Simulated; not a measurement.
## Ta: single-point calculation

- system: Ta (Im-3m, 1 atom in the cell)
- method: DFT, PBEsol, plane waves, PAW, no spin polarisation

Figures and captions count atoms from 1; the log counts them from 0 in places.

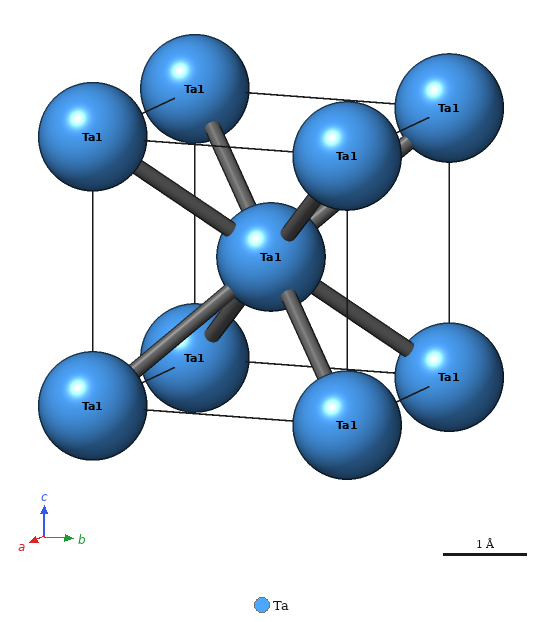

Fig. 1: The structure (ball-and-stick view of the cell 2 times as large as that of the calculation, set on its symmetry axes, seen slightly off an axis; atoms are numbered from 1 in the order of the input). An atom can appear more than once, as a periodic image. Near neighbours in the periodic cell (some may lie outside the picture): Ta has 8 Ta at 2.87 Å.

Key numbers

```csv
quantity,value
outcome,converged
space group (tolerance 0.01 Å),Im-3m (229)
electrons treated,13
free energy,−9806.4981 eV
Fermi energy,18.288 eV
pressure,−5.17 GPa
largest force (length of the vector),under 0.001 eV/Å
hardware,"4 threads of Arm Neoverse V1, 112 GiB of memory available, shared host"
wall time,0.67 s (CPU time 1.3 s)
peak memory,0.26 GiB
```

Remarks

Settings chosen away from the usual ones: scf.occupations.method = "methfessel_paxton", scf.occupations.width = 0.001, scf.eigensolver.kind = "davidson", basis.precision = "f64". Spin–orbit coupling is left out, which matters for Ta. The cell is under a tension of 5.2 GPa at this level, so it is not at its equilibrium volume.

The input
```yaml
crystal:
  lattice:
    - [-1.6549986157, 1.6549986157, 1.6549986157]
    - [1.6549986157, -1.6549986157, 1.6549986157]
    - [1.6549986157, 1.6549986157, -1.6549986157]
  atoms:
    - { symbol: Ta, position: [0.0, 0.0, 0.0] }
basis:
  ecutwfc: 420
  ecutrho_ratio: 4
  precision: f64
kpoints:
  mp_grid: { grid: [14, 14, 14] }
hamiltonian:
  xc: pbesol
scf:
  occupations: { method: methfessel_paxton, width: 0.001 }
  eigensolver: { kind: davidson }
output:
  forces: true
  stress: true
```

Launch command:
```bash
dft run input.yaml --threads 4 --pin off --max-ram 9216MiB --backend cpu --events-out ev --progress --plain --runs-dir out
```

Log
```
Engine: dft, aarch64-unknown-linux-gnu
Pseudopotentials: kind: paw
Pseudopotential: Ta, paw, valence charge 13, recommended cutoff 420 eV (normal), Ta.paw
Functional definition: PBEsol
  exchange = pbesol_x
  correlation = pbesol_c
Crystal: 1 atoms, lattice volume = 18.132 Å³
Basis set: ecut = 420 eV, 369 PW (Γ), exchange–correlation on 40×40×40 points (8 copies of the dense FFT grid, shifted against one another)
Bands: 11, of which v1, the nominal top of the filled ones, is band 7 counted from 1 (6 counted from 0)
Symmetry: 48 space group operations
Space group: Im-3m (ITA 229), of the structure as read, at distance tolerance 2.6e-5 Å
k-points: 104 of 2744
Non-local potential: Ta, projectors of the file, l = 0: 3, l = 1: 2, l = 2: 2, l = 3: 1
PAW form: soft (Blöchl's): semilocal exchange-correlation on the pseudo side does not see the compensation charge
PAW frozen core: Ta, regenerated for the run's functional, and the local potential with it (the file was generated under x = pbe(κ = 0.804, μ = 0.2195149727645171), c = pbe(β = 0.06672455060314922))
PAW one-centre angular grid: Ta, 590 points (default); XC on 64 Gauss nodes
Initial density: superposition of atomic densities (neutral atoms: chi_scale 0, normalization atom), corrected by the library's trained network
Initial wavefunctions: pseudopotential atomic-orbital guess
Functional: x = pbesol(κ = 0.804, μ = 0.12345679012345678), c = pbesol(β = 0.046)
SCF iter   1: F=—  HF=-9806.497931 eV  |F-HF|=—  |Δ(HF+E_count)|=         —  Δρ=2.12e-3  dr2=2.32e-4  ethr=1.77e-3  ⟨swp⟩=6.3  Hψ=4569  notcnv=0
preconditioner: auto → none  [insulator: Δε(μ)=0.053 eV  Ē_g=8.266 eV  σ=0.001 eV  W_gap=0.60  n_scr=0 (ndim 8)  ℏωp=19.5 eV  f_vac=0.000  D(μ)=28.86/eV (n_scr^D=1480)  ε∞_Penn≈6.6]
SCF iter   2: F=—  HF=-9806.498099 eV  |F-HF|=—  |Δ(HF+E_count)|=   1.68e-4  S|Δr|=    0.00e0  Δρ=1.07e-3  dr2=5.72e-5  ethr=1.79e-6  ⟨swp⟩=3.6  Hψ=3265  notcnv=0  defer=15
iter 3 solved again at ethr=1.41e-10 eV; its pass at ethr=4.40e-7 eV (dr2=1.84e-8 eV) is discarded
SCF iter   3: F=-9806.498138 eV  HF=-9806.498138 eV  |F-HF|=2.10e-8  |Δ(HF+E_count)|=   3.92e-5  S|Δr|=    0.00e0  Δρ=2.01e-5  dr2=1.83e-8  ethr=1.41e-10  ⟨swp⟩=3.9  Hψ=4369  notcnv=0
automatic band count: iteration 3 solves 9 bands in place of 11: the levels show a gap, and the empty bands left out lie too high to hold charge; the band table lists the bands solved (type scf.n_extra_bands for more)
SCF 1 converged in 3 iterations: F = -9806.498138 eV  dr2 = 1.83e-8
  Residual-converged pass: ⟨swp⟩=2.9  Hψ=1723  notcnv=0  max |occ|·‖R‖ = 6.6e-6 eV (tolerance 6.7e-6 eV)  dr2=1.83e-8  dr2_onsite=1.69e-9  max |Δocc| = 0.0e0
  greatest PAW one-centre occupation: 1.000 electrons in one spin orbital (limit 2), on the Ta atom at site 0 (counted from 0), in its partial waves of l = 0
SCF converged after 3 iterations
Stability not checked: this state was not tested for a lower state beside it, because cold or Methfessel-Paxton smearing, or corrected tetrahedra, fill the levels in a way that the test cannot read (fill_not_monotonic; see scf.lower_state_search)
Free energy (F): -9806.498138 eV
Harris-Foulkes:  -9806.498138 eV  (|F-HF|=2.10e-8)
Internal energy: -9806.498133 eV  (E = F + TS)
E sigma→0 (E₀):  -9806.498137 eV
Entropy (-TS):   -0.000005 eV (-0.005 meV/atom)
Fermi energy:    18.288074 eV
--- Per-component energies (eV) ---
  E_band       = -107.220525
  E_kinetic    = 365.714949
  E_local      = -553.877596  (includes V_loc(G=0)·N_el)
  E_nonlocal   = 17.456187
  E_hartree    = 191.089357
  E_xc         = -216.794910
  E_vxc        = -203.565621  (∫ρ·V_xc dr)
  E_paw        = -8272.501111  (= ΣΔE_a)
  E_vpaw       = -115.127808  (= ΣTr[D̂ρ^β])
  E_aug_tail   = 0.000120  (compensation charges beyond the density's cutoff)
  E_ewald      = -1337.798775
  E_core_change = 0.213646  (= ΣΔE_core)
  E_smearing   = -0.000005  (= −TS)
  E_closure    = 0.000000  (closes the sum)
  Σ components = -9806.498138   (vs F -9806.498138, Δ=0.00e0)
--- Forces (eV/Å), atoms counted from 1 ---
  atom   1  Ta    -0.00000000    -0.00000000     0.00000000
  max |Σ_I F_I| component: 2.41e-32 eV/Å
--- Stress (GPa, compression-positive) ---
       -5.167585       0.000000       0.000000
       -0.000000      -5.167585       0.000000
       -0.000000       0.000000      -5.167585
  P = ⅓ Tr σ = -5.1676 GPa (-51.676 kbar)
```
